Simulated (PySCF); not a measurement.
C₂H₇NZn: geometry relaxation

The run: geometry relaxation of C₂H₇NZn, SMILES C[CH2][Zn][NH2]. Method and program: PBE0-D3(BJ)/def2-SVPD geometry optimisation, gas phase (PySCF 2.14.0).

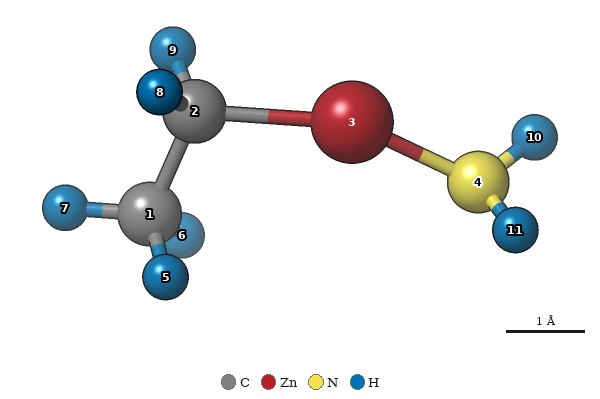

Figure 1. The input geometry (ball-and-stick view, seen at a tilt; atoms are numbered from 1 in the order of the input). Sticks mark near contacts. Bond lengths as drawn: C–C 1.53 Å, C–H 1.09 Å, C–Zn 2.03 Å, H–N 1.01 Å and N–Zn 1.87 Å.

### Key numbers

```csv
quantity,value
outcome,converged
total energy,−1913.834105 hartree
dipole moment,0.09 D
point group,C1
hardware,"1 CPU thread, shared host"
wall time,2 min
peak memory,0.66 GiB
```

### Input
```
{"job": {"xc": "PBE0", "basis": "def2-SVPD", "d3": "d3bj", "grid": 2, "kind": "geom"}, "charge": 0, "multiplicity": 1}
C     -1.278448     1.021791    -0.322148
C      0.237855     1.193005    -0.286937
Zn     1.104499    -0.538319     0.331744
N      1.088983    -2.390576     0.568848
H     -1.679023     0.828947     0.671823
H     -1.570410     0.198966    -0.972777
H     -1.751153     1.930944    -0.700591
H      0.485105     2.036386     0.354756
H      0.588837     1.447287    -1.286745
H      1.808035    -2.960291     0.142623
H      0.965720    -2.768139     1.499404
```

The first line tells a small driver script what to run in PySCF; the rest is the geometry in Å.

Launch command:
```bash
OMP_NUM_THREADS=1 python <driver script> task.json out
```

### What the program printed
```
step   0  E = -1913.82585921  max force = 0.017106
step   1  E = -1913.83148298  max force = 0.007210
step   2  E = -1913.83242392  max force = 0.004258
step   3  E = -1913.83314999  max force = 0.004554
step   4  E = -1913.83367484  max force = 0.002732
step   5  E = -1913.83385368  max force = 0.001511
step   6  E = -1913.83393230  max force = 0.000674
step   7  E = -1913.83399839  max force = 0.002199
step   8  E = -1913.83404669  max force = 0.001094
step   9  E = -1913.83407317  max force = 0.000478
step  10  E = -1913.83409603  max force = 0.000831
step  11  E = -1913.83410451  max force = 0.000235
optimisation converged
```

### Trajectory as extended XYZ (Å, eV, eV/Å), 10 of the 12 frames kept, from step=0 to step=11
```
11
Properties=species:S:1:pos:R:3:forces:R:3 step=0 energy=-52077.85423
C    -1.2785    1.0218   -0.3221    0.4862   0.0222   0.0049
C     0.2379    1.1930   -0.2869    0.2561  -0.8761   0.4404
Zn    1.1045   -0.5383    0.3317   -0.8796   0.2774  -0.4660
N     1.0890   -2.3906    0.5688    0.2594   0.4691   0.0535
H    -1.6790    0.8289    0.6718   -0.2421  -0.1021   0.2883
H    -1.5704    0.1990   -0.9728   -0.2132  -0.2755  -0.1703
H    -1.7511    1.9309   -0.7006   -0.2542   0.2394  -0.1037
H     0.4851    2.0364    0.3548    0.2621   0.2746   0.2587
H     0.5888    1.4473   -1.2868    0.3050   0.0260  -0.3253
H     1.8080   -2.9603    0.1426    0.1514  -0.0626  -0.2214
H     0.9657   -2.7681    1.4994   -0.1311   0.0077   0.2408
11
Properties=species:S:1:pos:R:3:forces:R:3 step=1 energy=-52078.00726
C    -1.3077    1.0708   -0.3378    0.1499   0.0896  -0.0375
C     0.2205    1.1389   -0.2842    0.0602  -0.3707   0.1608
Zn    0.9435   -0.6163    0.2669   -0.3210   0.2062  -0.2067
N     1.1480   -2.4208    0.5912    0.2392   0.1107   0.1239
H    -1.7413    0.8698    0.6509   -0.0732  -0.0341   0.0325
H    -1.6575    0.2829   -1.0182   -0.0771  -0.0410  -0.0121
H    -1.7352    2.0213   -0.6925   -0.0871   0.0271  -0.0096
H     0.5308    1.9486    0.3909    0.1167  -0.0067   0.0631
H     0.6135    1.4006   -1.2777    0.0975  -0.0209  -0.0410
H     1.9174   -2.9300    0.1674   -0.0182   0.0169  -0.0959
H     1.0680   -2.7658    1.5429   -0.0869   0.0231   0.0224
11
Properties=species:S:1:pos:R:3:forces:R:3 step=2 energy=-52078.03287
C    -1.3161    1.0806   -0.3418    0.0965   0.1074  -0.0283
C     0.2159    1.1139   -0.2807   -0.0528  -0.0631   0.0465
Zn    0.9132   -0.6210    0.2543   -0.1778  -0.0933  -0.0879
N     1.1686   -2.4092    0.5986    0.2189   0.0727   0.1156
H    -1.7638    0.8777    0.6423   -0.0075  -0.0142   0.0030
H    -1.6873    0.3050   -1.0278   -0.0049  -0.0087   0.0021
H    -1.7322    2.0409   -0.6892   -0.0168  -0.0037   0.0046
H     0.5545    1.9071    0.4037    0.0200  -0.0026   0.0149
H     0.6298    1.3706   -1.2693    0.0123   0.0042  -0.0101
H     1.9339   -2.9119    0.1590   -0.0572   0.0042  -0.0119
H     1.0834   -2.7537    1.5506   -0.0308  -0.0031  -0.0484
11
Properties=species:S:1:pos:R:3:forces:R:3 step=4 energy=-52078.06690
C    -1.3577    1.1541   -0.3661   -0.1073  -0.0125   0.0133
C     0.1638    1.0407   -0.2787    0.0097   0.1405  -0.0641
Zn    0.8065   -0.7087    0.2229   -0.0078  -0.1365   0.0290
N     1.2915   -2.4169    0.6506    0.0577   0.0736   0.0250
H    -1.8461    0.9502    0.6001    0.0412   0.0119  -0.0155
H    -1.7892    0.4387   -1.0839    0.0431   0.0215   0.0025
H    -1.6909    2.1577   -0.6812    0.0519  -0.0129   0.0080
H     0.5672    1.7794    0.4349   -0.0381  -0.0030  -0.0146
H     0.6225    1.2960   -1.2504   -0.0352   0.0084   0.0214
H     2.0255   -2.9120    0.1590   -0.0275  -0.0437   0.0256
H     1.2068   -2.7793    1.5925    0.0123  -0.0471  -0.0305
11
Properties=species:S:1:pos:R:3:forces:R:3 step=5 energy=-52078.07177
C    -1.3693    1.1751   -0.3731   -0.0777  -0.0276   0.0101
C     0.1472    1.0252   -0.2799    0.0437   0.0465  -0.0320
Zn    0.7816   -0.7364    0.2184   -0.0010  -0.0345   0.0201
N     1.3314   -2.4171    0.6700    0.0373   0.0581   0.0153
H    -1.8658    0.9722    0.5882    0.0184   0.0076  -0.0057
H    -1.8111    0.4797   -1.1031    0.0185   0.0124  -0.0030
H    -1.6708    2.1911   -0.6778    0.0213  -0.0019   0.0032
H     0.5601    1.7509    0.4413   -0.0175  -0.0007  -0.0048
H     0.6135    1.2827   -1.2468   -0.0143   0.0008   0.0090
H     2.0385   -2.9284    0.1578   -0.0230  -0.0307   0.0016
H     1.2446   -2.7950    1.6047   -0.0058  -0.0301  -0.0138
11
Properties=species:S:1:pos:R:3:forces:R:3 step=6 energy=-52078.07391
C    -1.3746    1.1833   -0.3772   -0.0122  -0.0221   0.0033
C     0.1409    1.0205   -0.2808    0.0316  -0.0146  -0.0029
Zn    0.7744   -0.7459    0.2195   -0.0033   0.0201   0.0079
N     1.3569   -2.4106    0.6850    0.0336   0.0347   0.0152
H    -1.8739    0.9798    0.5819   -0.0019   0.0000   0.0021
H    -1.8179    0.4979   -1.1147   -0.0020   0.0013  -0.0047
H    -1.6606    2.2049   -0.6761   -0.0045   0.0047   0.0001
H     0.5545    1.7419    0.4439   -0.0018   0.0030   0.0007
H     0.6096    1.2798   -1.2455    0.0019  -0.0030  -0.0017
H     2.0285   -2.9472    0.1520   -0.0215  -0.0139  -0.0171
H     1.2621   -2.8045    1.6117   -0.0200  -0.0102  -0.0030
11
Properties=species:S:1:pos:R:3:forces:R:3 step=7 energy=-52078.07571
C    -1.3764    1.1851   -0.3812    0.0526  -0.0103  -0.0050
C     0.1395    1.0213   -0.2815    0.0098  -0.0522   0.0232
Zn    0.7757   -0.7453    0.2250   -0.0095   0.0565  -0.0045
N     1.3838   -2.3951    0.7041    0.1131  -0.0947  -0.0506
H    -1.8769    0.9785    0.5759   -0.0203  -0.0074   0.0066
H    -1.8158    0.5052   -1.1253   -0.0197  -0.0081  -0.0027
H    -1.6559    2.2095   -0.6756   -0.0250   0.0070  -0.0019
H     0.5491    1.7429    0.4449    0.0113   0.0064   0.0025
H     0.6092    1.2821   -1.2448    0.0157  -0.0047  -0.0094
H     1.9955   -2.9738    0.1389   -0.1005   0.0860   0.0457
H     1.2722   -2.8105    1.6195   -0.0275   0.0216  -0.0038
11
Properties=species:S:1:pos:R:3:forces:R:3 step=9 energy=-52078.07774
C    -1.3680    1.1724   -0.3798    0.0181   0.0004  -0.0057
C     0.1507    1.0323   -0.2814    0.0032  -0.0018   0.0143
Zn    0.7915   -0.7255    0.2324   -0.0006  -0.0059  -0.0064
N     1.3796   -2.3833    0.7067    0.0156   0.0048   0.0244
H    -1.8653    0.9610    0.5784   -0.0048  -0.0032   0.0007
H    -1.7990    0.4818   -1.1197   -0.0048  -0.0034   0.0004
H    -1.6684    2.1902   -0.6781   -0.0058   0.0013  -0.0005
H     0.5533    1.7631    0.4398   -0.0022   0.0057  -0.0014
H     0.6177    1.2908   -1.2469    0.0008  -0.0024  -0.0040
H     1.9586   -2.9794    0.1313   -0.0060  -0.0026  -0.0246
H     1.2492   -2.8034    1.6171   -0.0134   0.0071   0.0027
11
Properties=species:S:1:pos:R:3:forces:R:3 step=10 energy=-52078.07837
C    -1.3628    1.1665   -0.3825    0.0053   0.0018  -0.0040
C     0.1566    1.0367   -0.2807    0.0042   0.0074   0.0055
Zn    0.7991   -0.7172    0.2409   -0.0189   0.0209   0.0081
N     1.3933   -2.3684    0.7239   -0.0005   0.0163  -0.0109
H    -1.8611    0.9514    0.5746   -0.0020  -0.0010  -0.0006
H    -1.7875    0.4723   -1.1228   -0.0016  -0.0018   0.0017
H    -1.6711    2.1818   -0.6816    0.0002  -0.0008  -0.0007
H     0.5541    1.7734    0.4375   -0.0041   0.0018  -0.0017
H     0.6236    1.2927   -1.2469    0.0002   0.0002  -0.0023
H     1.9118   -2.9848    0.1139    0.0123  -0.0428   0.0064
H     1.2441   -2.8043    1.6234    0.0049  -0.0021  -0.0015
11
Properties=species:S:1:pos:R:3:forces:R:3 step=11 energy=-52078.07860
C    -1.3605    1.1632   -0.3824    0.0073   0.0057  -0.0041
C     0.1599    1.0419   -0.2808   -0.0074   0.0024   0.0069
Zn    0.8042   -0.7115    0.2418   -0.0033  -0.0036  -0.0047
N     1.3919   -2.3670    0.7221    0.0105  -0.0121  -0.0061
H    -1.8575    0.9468    0.5751   -0.0018  -0.0006   0.0002
H    -1.7816    0.4655   -1.1215   -0.0013  -0.0018   0.0010
H    -1.6746    2.1763   -0.6831    0.0001  -0.0008  -0.0008
H     0.5532    1.7820    0.4360   -0.0005  -0.0009  -0.0012
H     0.6247    1.2981   -1.2479    0.0036  -0.0010   0.0004
H     1.9028   -2.9960    0.1176   -0.0048   0.0051  -0.0021
H     1.2376   -2.7993    1.6227   -0.0024   0.0075   0.0105
```

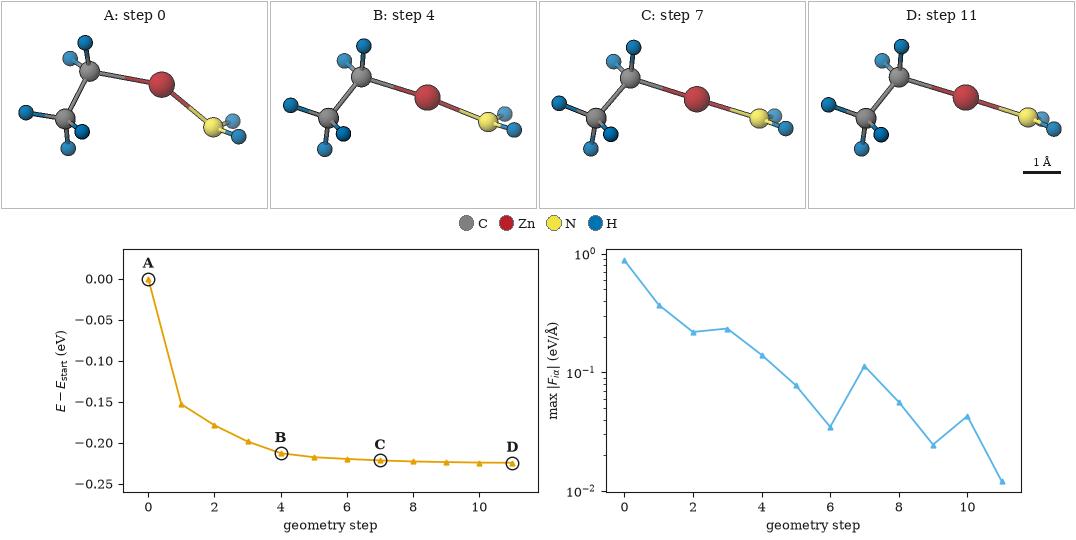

Figure 2. Frames of the relaxation (ball-and-stick view, seen at a tilt) above the curves, on which the letters mark them (steps are counted from 0).

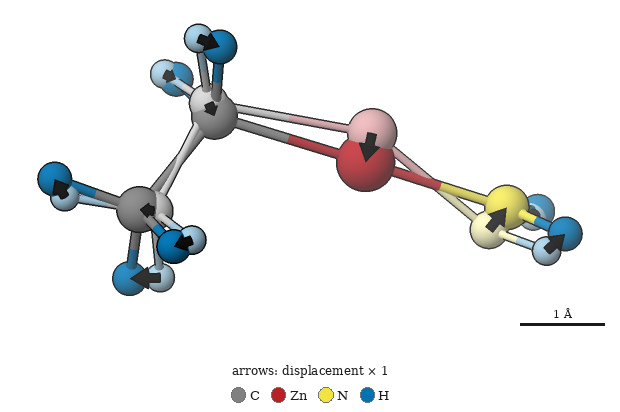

Figure 3. Start (faint) and end (solid) with the displacements as black arrows, at true length (ball-and-stick view, seen at a tilt). The two geometries are laid on each other by the best rigid fit. After 11 geometry steps the energy has fallen by 0.224 eV. Largest force component: 0.88 eV/Å at the start, 0.012 eV/Å at the end. The largest move after the best rigid fit is that of H6, 0.37 Å. Largest moves by element: H 0.37 Å, Zn 0.36 Å, N 0.34 Å, C 0.17 Å. Distances before and after: C2–Zn3 2.033 → 1.940 Å, Zn3–N4 1.867 → 1.821 Å, C1–H5 1.089 → 1.100 Å. Among the angles that change: C2–Zn3–N4 151.6° → 179.3°, Zn3–N4–H11 119.2° → 125.1°, C1–C2–Zn3 109.6° → 114.8°. (Atoms are counted from 1 in the order of the input.)

Hardware: one thread of Arm Neoverse V1. The machine was shared with other jobs.
